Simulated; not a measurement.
# Emission and its phonon sideband

A model of a colour centre with displaced harmonic modes; the modes are chosen for illustration and stand for no material. The left panel shows one vibration and how strongly an electronic transition excites it, the right one the spectrum that follows at 77 K. The transition without any vibration lies at 2.172 eV (dashed).

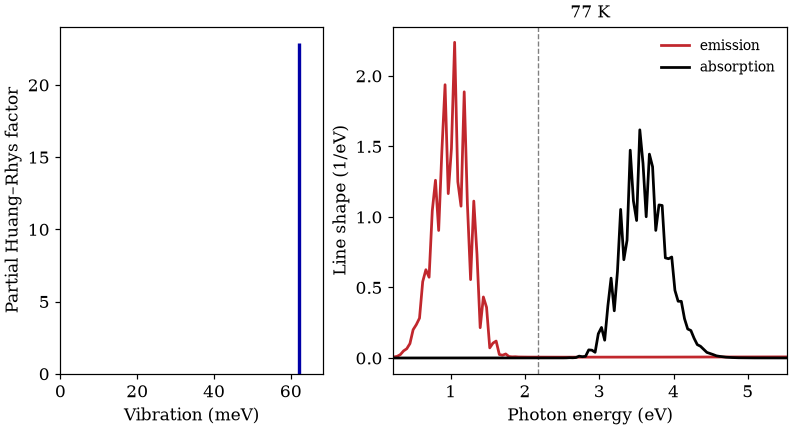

The Huang–Rhys factor is 22.90, the mean number of quanta that the transition leaves behind at low temperature, and the relaxation energy 1.42 eV. At absolute zero the zero-phonon line has a share exp(−22.90) = 1.1 × 10⁻¹⁰ of the line shape, before the factor of the photon energy that emission and absorption add, so the spectrum is all sideband. Emission peaks at 1.052 eV and absorption at 3.546 eV, on either side of the zero-phonon line.

Unless a measurement is named, the values are calculated.

Run time: 0.75 s on 1 thread of Intel Xeon 6975P-C (Granite Rapids), shared host (sum-sidebands (post-processing)).
